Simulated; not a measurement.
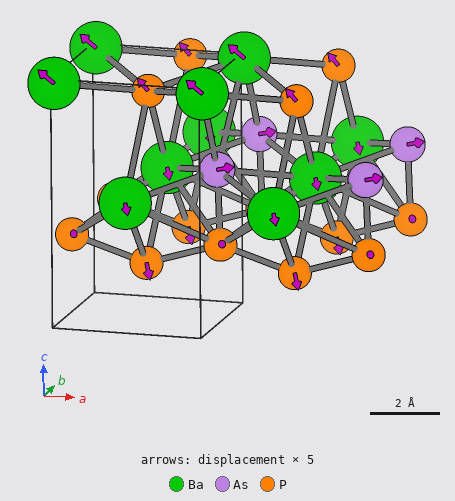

This is a relaxation of a crystal of Ba2AsP3 (built on the Y2Cu3Si-25 type type). The starting structure is drawn; purple arrows show the displacements (the part carried along by the change of the cell is left out), magnified 5 times.

A ball-and-stick model of the cell of the calculation, repeated 2 × 2 × 1 with one cell outlined, seen from a free direction.

Case: shaken.

All numbers below come from DFT, PBEsol, plane waves, PAW. Settings: plane-wave cutoff 420 eV; k-point mesh 4 × 4 × 2; occupations fermi dirac; smearing width 0.05 eV; no spin polarisation; cell and atoms relaxed; force threshold 0.01 eV/Å; at most 120 steps.

**What happened in the run?**

Over 6 accepted moves (7 points after the start) the energy falls by 48.8 meV per atom. Largest force component: 1.3 eV/Å at the start, 0.0042 eV/Å at the end. The pressure goes from 0.99 to 0.02 GPa. The SCF was repeated once at an unchanged geometry on a basis and grid sized afresh for the cell, which shifted the energy by 0.1 meV per atom at most. The atom that moves furthest relative to the cell is a Ba atom (0.14 Å roughly along [−1 −1 1]). Largest moves by element: Ba 0.14 Å, As 0.13 Å, P 0.12 Å. The volume changes by +2.3 %, with a 4.493 → 4.633 Å (+3.1 %), b 4.451 → 4.425 Å (−0.6 %), c 7.531 → 7.515 Å (−0.2 %), α 90.7° → 90.1°, β 90.4° → 90.0°, γ 89.3° → 90.0°. Some distances before and after: Ba–P 3.766 → 3.549 Å, Ba–P 3.424 → 3.226 Å, P–P 2.333 → 2.137 Å, As–Ba 3.098 → 3.286 Å. Within 0.06 Å the space group is P1 at the start and Pmm2 at the end; at a tighter tolerance small leftover displacements or strains of the cell lower it.

Limits of the set-up: the k-point mesh is coarse for a cell with partly filled bands.

Run time: the PBEsol relaxation behind this (6 atoms in its input) needed 35 s on 2 threads of Arm Neoverse V2, with a peak memory of 0.41 GiB. Command: `dft run input.yaml --threads 2 --pin off --max-ram 2211MiB --backend cpu --events-out ev --progress --plain --runs-dir out`. The host was shared, so the time is rough. The program was a development build.
